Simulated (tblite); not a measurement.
**C4H15BN2Si: geometry relaxation (part 1 of 2)**

- system: C4H15BN2Si, SMILES CC(C)(C)[SiH2]B(N)N
- method: GFN2-xTB geometry optimisation, gas phase (tblite 0.8.0)

It belongs to a series of runs on one base structure; here: H on Si replaced by tBu.

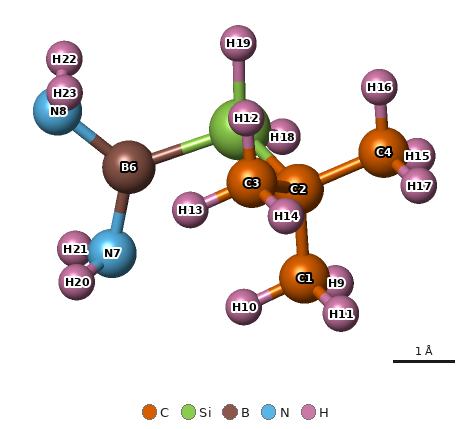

The starting structure (ball-and-stick view, seen at a tilt; atoms are numbered from 1 in the order of the input). Bond lengths as drawn: B–N 1.52 to 1.53 Å, B–Si 1.94 Å, C–C 1.53 to 1.55 Å, C–H 1.10 to 1.12 Å, C–Si 1.90 Å, H–N 1.04 to 1.05 Å and H–Si 1.47 to 1.48 Å.

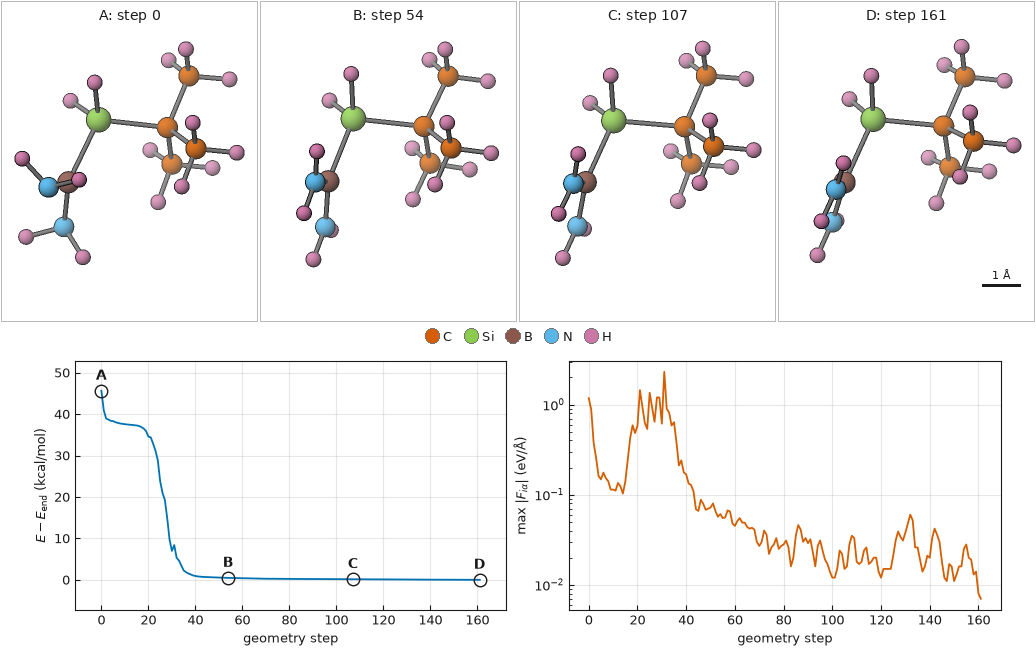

Frames of the relaxation (ball-and-stick view, seen at a tilt) above the curves, on which the letters mark them (steps are counted from 0).

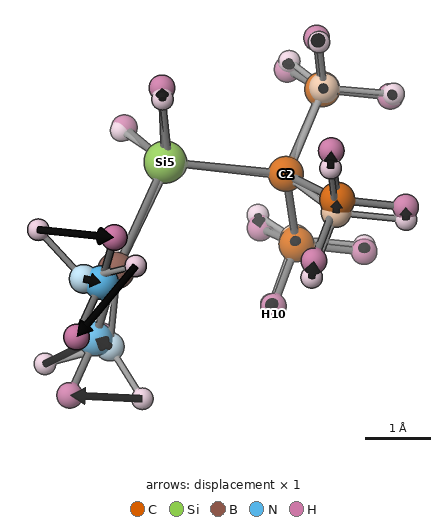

Start (faint) and end (solid) with the displacements as black arrows, at true length (ball-and-stick view, seen at a tilt). The two geometries are laid on each other by the best rigid fit. After 161 geometry steps the energy has fallen by 45.6 kcal/mol. Largest force component: 1.2 eV/Å at the start, 0.007 eV/Å at the end. H23 moves most after the best rigid fit: 1.45 Å. By element the largest moves are H 1.45 Å, N 0.32 Å, C 0.20 Å, B 0.10 Å, Si 0.07 Å. Among the contacts that change: B6–N8 1.529 → 1.405 Å, B6–N7 1.525 → 1.406 Å, N7–H20 1.052 → 1.007 Å, N7–H21 1.040 → 1.004 Å. Among the angles that change: B6–N8–H23 107.0° → 123.7°, B6–N8–H22 106.8° → 123.5°, B6–N7–H21 107.5° → 123.5°. (Atoms are counted from 1 in the order of the input.)

These pictures come from the run below.

## The input
```
{"job": {"kind": "relax", "xc": "GFN2-xTB", "basis": "xTB"}, "charge": 0, "multiplicity": 1}
C     -1.153400     1.368700    -0.726600
C     -1.038700    -0.122300    -0.415000
C     -1.407600    -0.386700     1.065200
C     -1.961100    -0.925500    -1.338700
Si     0.749400    -0.691200    -0.689300
B      1.997500     0.196400     0.498400
N      2.196300     1.705700     0.410100
N      2.793900    -0.608500     1.526600
H     -0.850400     1.573800    -1.773000
H     -0.529400     1.976500    -0.042800
H     -2.216700     1.705800    -0.600300
H     -1.318400    -1.464600     1.313700
H     -0.769900     0.200700     1.757900
H     -2.465900    -0.081700     1.244900
H     -1.698700    -0.755200    -2.394500
H     -1.882500    -2.019900    -1.104400
H     -3.018200    -0.625600    -1.180100
H      1.131900    -0.417000    -2.088800
H      0.830800    -2.135800    -0.456600
H      1.977900     2.096900     1.361900
H      3.208100     1.879000     0.244400
H      3.322400    -1.336400     0.997000
H      2.098000    -1.106200     2.131900
```

The first line tells a small driver script what to run in tblite; the rest is the geometry in Å.

Command:
```bash
OMP_NUM_THREADS=1 python <driver script> task.json out
```

## Output
```
step      E/eV     max force
  0    -679.83230    1.699
  1    -680.03626    1.051
  2    -680.12193    0.409
  3    -680.13455    0.297
  4    -680.14686    0.210
  5    -680.15076    0.181
  6    -680.16175    0.257
  7    -680.16815    0.208
  8    -680.17510    0.201
  9    -680.17921    0.157
 10    -680.18236    0.149
 11    -680.18518    0.153
 12    -680.18792    0.181
 13    -680.19034    0.174
 14    -680.19263    0.130
 15    -680.19547    0.161
 16    -680.20091    0.258
 17    -680.21251    0.527
 18    -680.22790    0.759
 19    -680.25448    0.673
 20    -680.31201    0.647
 21    -680.31999    1.680
 22    -680.38574    1.035
 23    -680.45950    0.649
 24    -680.55931    0.592
 25    -680.77974    1.546
 26    -680.89978    1.270
 27    -680.97491    0.751
 28    -681.16546    1.277
 29    -681.39033    1.199
 30    -681.50839    0.714
 31    -681.44706    2.572
 32    -681.57998    1.087
 33    -681.60919    1.150
 34    -681.65980    0.687
 35    -681.71259    0.784
 36    -681.73111    0.406
 37    -681.74455    0.223
 38    -681.75465    0.247
 39    -681.76520    0.179
 40    -681.77093    0.168
 41    -681.77523    0.151
 42    -681.77818    0.142
 43    -681.78021    0.122
 44    -681.78141    0.085
 45    -681.78218    0.085
 46    -681.78292    0.101
 47    -681.78396    0.099
 48    -681.78513    0.095
 49    -681.78632    0.115
 50    -681.78744    0.102
 51    -681.78852    0.097
 52    -681.78951    0.078
 53    -681.79027    0.071
 54    -681.79088    0.076
 55    -681.79148    0.063
 56    -681.79223    0.063
 57    -681.79310    0.071
 58    -681.79387    0.077
 59    -681.79443    0.066
 60    -681.79490    0.049
 61    -681.79549    0.059
 62    -681.79619    0.058
 63    -681.79687    0.054
 64    -681.79736    0.050
 65    -681.79770    0.045
 66    -681.79802    0.048
 67    -681.79840    0.055
 68    -681.79883    0.059
 69    -681.79923    0.042
 70    -681.79955    0.039
 71    -681.79980    0.037
 72    -681.80002    0.049
 73    -681.80024    0.048
 74    -681.80045    0.029
 75    -681.80065    0.029
 76    -681.80085    0.030
 77    -681.80103    0.033
 78    -681.80119    0.026
 79    -681.80134    0.029
 80    -681.80151    0.031
 81    -681.80169    0.033
 82    -681.80182    0.027
 83    -681.80191    0.021
 84    -681.80199    0.026
 85    -681.80210    0.045
 86    -681.80226    0.054
 87    -681.80245    0.045
 88    -681.80262    0.031
 89    -681.80276    0.034
 90    -681.80289    0.033
 91    -681.80303    0.037
 92    -681.80316    0.025
 93    -681.80326    0.018
 94    -681.80336    0.028
 95    -681.80350    0.032
 96    -681.80367    0.026
 97    -681.80385    0.025
 98    -681.80398    0.019
 99    -681.80405    0.018
100    -681.80409    0.015
101    -681.80415    0.013
102    -681.80422    0.023
103    -681.80430    0.031
104    -681.80436    0.026
105    -681.80441    0.016
106    -681.80446    0.017
107    -681.80455    0.029
108    -681.80468    0.042
109    -681.80482    0.040
110    -681.80492    0.021
111    -681.80498    0.019
112    -681.80503    0.025
113    -681.80512    0.030
114    -681.80524    0.033
115    -681.80540    0.022
116    -681.80553    0.021
117    -681.80564    0.022
118    -681.80573    0.024
119    -681.80581    0.019
120    -681.80588    0.017
121    -681.80594    0.016
122    -681.80599    0.016
123    -681.80605    0.018
124    -681.80615    0.023
125    -681.80628    0.028
126    -681.80644    0.034
127    -681.80663    0.040
128    -681.80684    0.041
129    -681.80711    0.040
130    -681.80744    0.046
131    -681.80783    0.059
132    -681.80816    0.063
133    -681.80842    0.052
134    -681.80862    0.027
135    -681.80875    0.031
136    -681.80883    0.023
137    -681.80891    0.020
138    -681.80898    0.019
139    -681.80908    0.023
140    -681.80919    0.021
141    -681.80934    0.036
142    -681.80951    0.045
143    -681.80971    0.040
144    -681.80989    0.031
145    -681.81002    0.019
146    -681.81010    0.017
147    -681.81016    0.015
148    -681.81021    0.018
149    -681.81027    0.017
150    -681.81032    0.015
151    -681.81037    0.015
152    -681.81042    0.017
153    -681.81049    0.021
154    -681.81058    0.026
155    -681.81071    0.032
156    -681.81084    0.027
157    -681.81095    0.021
158    -681.81101    0.018
159    -681.81105    0.015
160    -681.81107    0.010
161    -681.81109    0.009
```

## Trajectory as extended XYZ (Å, eV, eV/Å), 9 of the 162 frames kept, from step=0 to step=161
```
23
Properties=species:S:1:pos:R:3:forces:R:3 step=0 energy=-679.83230
C    -1.1534    1.3687   -0.7266   -0.5510   0.4840   0.0100
C    -1.0387   -0.1223   -0.4150   -0.2500  -0.1750   0.3060
C    -1.4076   -0.3867    1.0652   -0.4990   0.1280   0.0170
C    -1.9611   -0.9255   -1.3387   -0.4120  -0.4210   0.2890
Si    0.7494   -0.6912   -0.6893    0.5590   0.2280  -0.3080
B     1.9975    0.1964    0.4984    0.8780   1.0060   0.8770
N     2.1963    1.7057    0.4101    0.4390  -1.1440   1.1770
N     2.7939   -0.6085    1.5266   -0.8410  -0.2450  -0.7390
H    -0.8504    1.5738   -1.7730   -0.1730  -0.0790   0.6760
H    -0.5294    1.9765   -0.0428   -0.2730  -0.3870  -0.4770
H    -2.2167    1.7058   -0.6003    0.8270  -0.2310  -0.1420
H    -1.3184   -1.4646    1.3137   -0.0240   0.6760  -0.1460
H    -0.7699    0.2007    1.7579   -0.3240  -0.3830  -0.4690
H    -2.4659   -0.0817    1.2449    0.6810  -0.2350  -0.0550
H    -1.6987   -0.7552   -2.3945   -0.1390  -0.1520   0.4960
H    -1.8825   -2.0199   -1.1044   -0.0620   0.9690  -0.3310
H    -3.0182   -0.6256   -1.1801    0.5290  -0.1720  -0.1630
H     1.1319   -0.4170   -2.0888   -0.1550  -0.1880  -0.0680
H     0.8308   -2.1358   -0.4566   -0.1530  -0.3620  -0.1510
H     1.9779    2.0969    1.3619    0.4760  -0.3160  -1.1770
H     3.2081    1.8790    0.2444   -0.9170   0.0340   0.3080
H     3.3224   -1.3364    0.9970   -0.6020   0.5990   0.7780
H     2.0980   -1.1062    2.1319    0.9840   0.3630  -0.7080
23
Properties=species:S:1:pos:R:3:forces:R:3 step=20 energy=-680.31201
C    -1.1639    1.3675   -0.7408    0.0140  -0.1350  -0.0560
C    -1.0049   -0.1348   -0.4515    0.2410  -0.0720  -0.1030
C    -1.3960   -0.3807    1.0164    0.0860  -0.0070  -0.1780
C    -1.9942   -0.9150   -1.3375    0.0800   0.0410   0.0170
Si    0.8115   -0.7140   -0.8360    0.2020   0.0810   0.2020
B     2.0555    0.1504    0.4916   -0.1440   0.0160  -0.0550
N     2.1338    1.5988    0.6114    0.1460   0.0780   0.2740
N     2.8075   -0.5058    1.5552   -0.2480  -0.5810   0.1400
H    -0.9648    1.6093   -1.7841   -0.0090  -0.2020  -0.0380
H    -0.4808    1.9824   -0.1510   -0.1380  -0.2200   0.1000
H    -2.1964    1.6537   -0.5319    0.0860   0.1550   0.0660
H    -1.3086   -1.4291    1.3022   -0.1280  -0.0420  -0.2310
H    -0.7724    0.1647    1.7273   -0.0440   0.2080  -0.2500
H    -2.4338   -0.0630    1.1269    0.0470  -0.0810   0.2900
H    -1.8119   -0.7976   -2.4039    0.1620   0.3180   0.0440
H    -1.9371   -1.9892   -1.1681   -0.0480   0.0670   0.2960
H    -3.0060   -0.5647   -1.1338   -0.0620  -0.1410  -0.0130
H     0.9296   -0.4719   -2.2998    0.1050  -0.0800   0.2460
H     0.7731   -2.2045   -0.6609    0.0280   0.2500  -0.1110
H     2.2767    1.8231    1.6017    0.1250   0.1640  -0.3310
H     2.9693    1.9211    0.1296   -0.5400   0.2560  -0.0890
H     3.3321   -1.3065    1.2440   -0.0980  -0.4590  -0.0920
H     2.3770   -0.7671    2.4347    0.1380   0.3850  -0.1260
```

Run time: the GFN2-xTB geometry optimisation behind this (23 atoms in its input) took 1.5 s (wall time) on one thread of Arm Neoverse V1, with a peak memory of 0.18 GiB. The host was shared with other jobs.
